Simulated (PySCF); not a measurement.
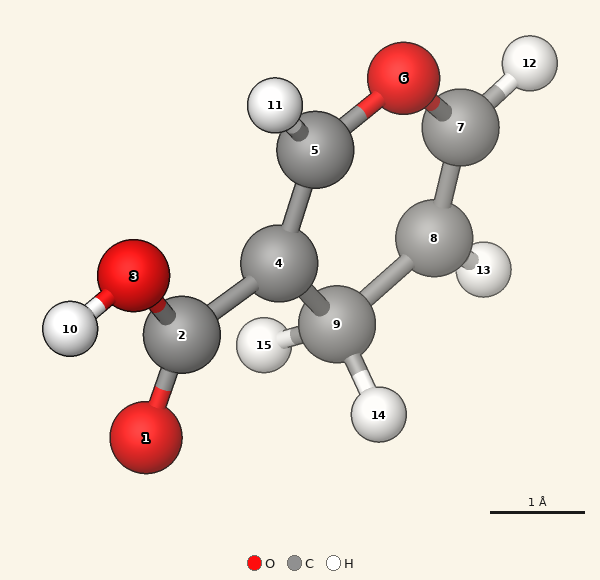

Figure 1. The structure as given in the input (ball-and-stick view, seen at a tilt; atoms are numbered from 1 in the order of the input). Bond lengths as drawn: C–C 1.32 to 1.51 Å, C–H 1.08 to 1.10 Å, C–O 1.21 to 1.37 Å and H–O 0.97 Å.

Excited-state calculation, with input and output: C6H6O3

The run: excited-state calculation of C6H6O3. Method and program: TDDFT PBE0/def2-SVPD, vertical, gas phase, core orbitals frozen in the response (PySCF 2.14.0).

The geometry comes from this level: GFN2-xTB.

**Input file**
```
{"job": {"kind": "uv", "xc": "PBE0", "basis": "def2-SVPD", "nstates": 6, "ntriplets": 2}, "charge": 0, "multiplicity": 1}
O      2.158378    -1.679228    -0.373045
C      1.869632    -0.561483    -0.016903
O      2.810304     0.322143     0.375951
C      0.504029    -0.039043     0.032529
C      0.246248     1.212481     0.433222
O     -0.973153     1.768737     0.507818
C     -2.030426     0.971751     0.138512
C     -1.921200    -0.279532    -0.276060
C     -0.598994    -0.980161    -0.391271
H      3.682041    -0.098587     0.313206
H      1.025339     1.896607     0.736276
H     -2.963082     1.505400     0.232504
H     -2.804764    -0.833714    -0.547334
H     -0.426642    -1.316378    -1.420216
H     -0.582124    -1.881003     0.232899
```

The first line tells a small driver script what to run in PySCF; the rest is the geometry in Å.

Launched with:
```bash
OMP_NUM_THREADS=1 python <driver script> task.json out
```

**The program's output**
```
coarse grid: 13496 points
cycle   1  E = -456.8330169240  dE =  1.768e+00  |g| = 9.395e-01  |ddm| = 7.836e+00
cycle   2  E = -456.4621633051  dE =  3.709e-01  |g| = 1.664e+00  |ddm| = 5.610e+00
cycle   3  E = -456.9875568879  dE = -5.254e-01  |g| = 3.094e-01  |ddm| = 4.569e+00
cycle   4  E = -457.0053921721  dE = -1.784e-02  |g| = 8.936e-02  |ddm| = 6.217e-01
cycle   5  E = -457.0067241028  dE = -1.332e-03  |g| = 2.419e-02  |ddm| = 1.531e-01
cycle   6  E = -457.0068354414  dE = -1.113e-04  |g| = 1.113e-02  |ddm| = 6.985e-02
cycle   7  E = -457.0068640653  dE = -2.862e-05  |g| = 3.217e-03  |ddm| = 2.576e-02
cycle   8  E = -457.0068664494  dE = -2.384e-06  |g| = 8.339e-04  |ddm| = 7.250e-03
final grid: 133104 points
cycle   9  E = -457.0890577329  dE = -2.587e-05  |g| = 1.293e-02  |ddm| = 2.039e-01
cycle  10  E = -457.0889988741  dE =  5.886e-05  |g| = 2.183e-02  |ddm| = 6.597e-02
cycle  11  E = -457.0890892750  dE = -9.040e-05  |g| = 2.666e-03  |ddm| = 4.154e-02
cycle  12  E = -457.0890907762  dE = -1.501e-06  |g| = 3.353e-04  |ddm| = 4.500e-03
cycle  13  E = -457.0890907939  dE = -1.773e-08  |g| = 1.399e-04  |ddm| = 7.973e-04
cycle  14  E = -457.0890907978  dE = -3.803e-09  |g| = 5.176e-05  |ddm| = 3.694e-04
cycle  15  E = -457.0890907983  dE = -5.151e-10  |g| = 2.338e-05  |ddm| = 1.444e-04
```

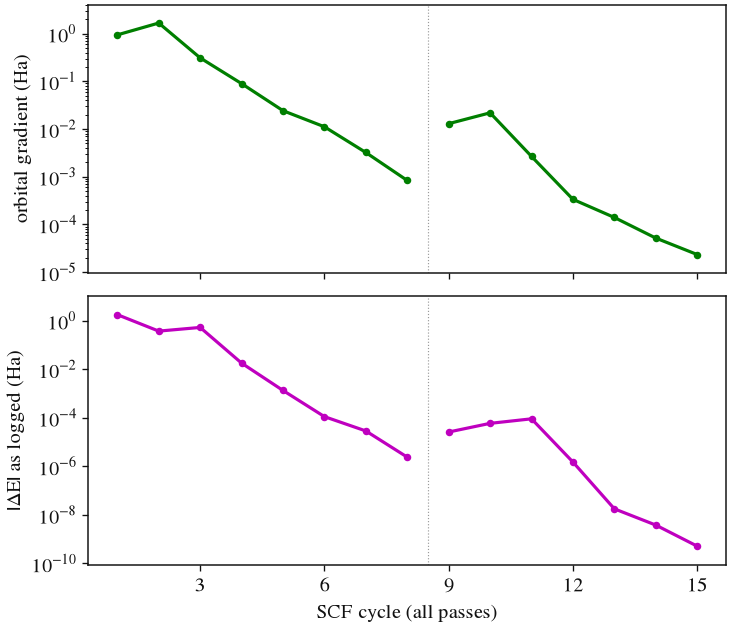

Figure 2. Convergence of the self-consistent field: orbital gradient and size of the energy change against the SCF cycle. The dotted line marks the change from a coarse to the final integration grid. The first 8 cycles use a coarse grid, the final grid takes over at cycle 9, and the field converges after 15 cycles in all.

```
converged SCF energy = -457.0890907983

Static polarisability (au): isotropic 78.678, principal 50.102 83.245 102.688

Singlet excitations
state   eV       nm        f      main configurations
  1   4.3224    286.8   0.07924   H->L 0.98
  2   5.0993    243.1   0.00000   H-1->L 0.95
  3   6.0081    206.4   0.00330   H->L+1 0.86, H->L+3 0.12
  4   6.1091    203.0   0.00644   H-2->L 0.55, H->L+2 0.44
  5   6.5671    188.8   0.00411   H->L+3 0.85, H->L+1 0.12
  6   6.8109    182.0   0.27415   H->L+2 0.44, H-2->L 0.32

Triplet excitations (Tamm-Dancoff, eV): 3.2214 4.2649
```

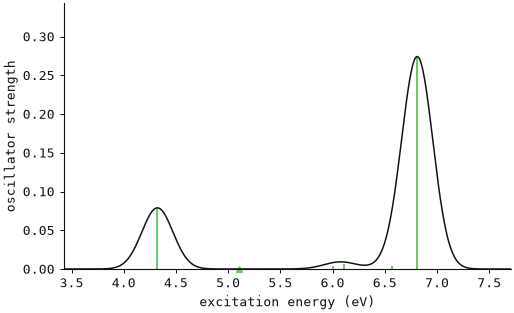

Figure 3. Computed excitations as sticks (degenerate states added up, dark ones marked on the axis), with a Gaussian envelope of 0.35 eV full width at half maximum, scaled to the tallest. Of the 6 states the lowest lies at 4.32 eV (f = 0.079); the strongest line is at 6.81 eV, or 182 nm (f = 0.274).

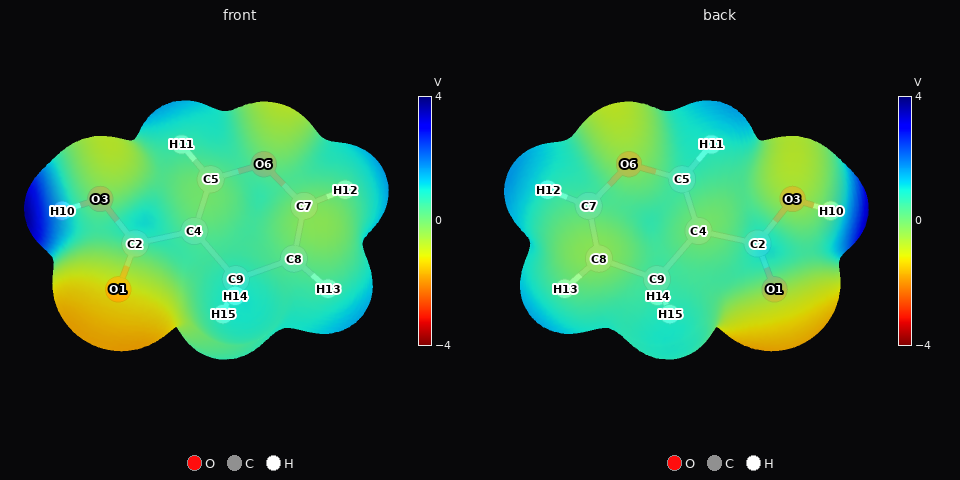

Figure 4. The molecular electrostatic potential painted on the density surface at 0.004 e/bohr³, seen at a tilt and from behind; red is negative and blue positive. A positive charge is drawn to the negative regions and a negative charge to the positive ones. Its dipole moment is 1.65 D.

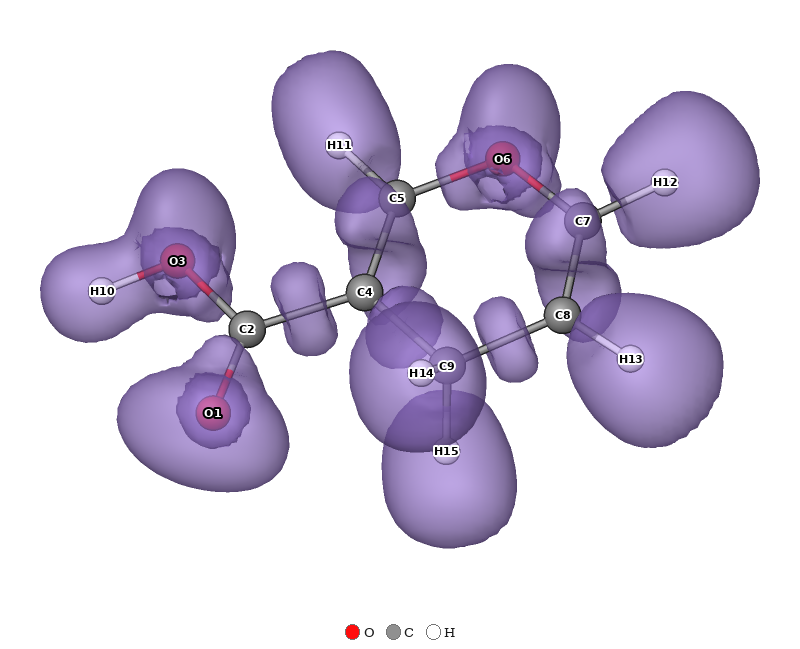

Figure 5. Isosurface of the electron localisation function at 0.75 (purple), seen at a tilt. Only the valence region is drawn (cores and ρ < 0.01 e/Å³ removed). Along the contacts the grid gives the following. C–O (1.21 Å): the ELF peaks at about 0.90 between the atoms; a multiple bond by its length, whose ELF region spreads away from the axis. C–C (1.32 Å): the ELF peaks at about 0.95 between the atoms; a multiple bond by its length, whose ELF region spreads away from the axis.

**Results in brief**

```tsv
quantity	value
outcome	converged
total energy	−457.089091 hartree
HOMO	−6.69 eV
LUMO	−1.35 eV
dipole moment	1.65 D
mean polarisability	78.68 a.u.
lowest singlet excitation	4.32 eV
hardware	1 CPU thread, shared host
wall time	47 s
peak memory	0.92 GiB
```

Hardware: one thread of Arm Neoverse V1. The machine was shared with other jobs.
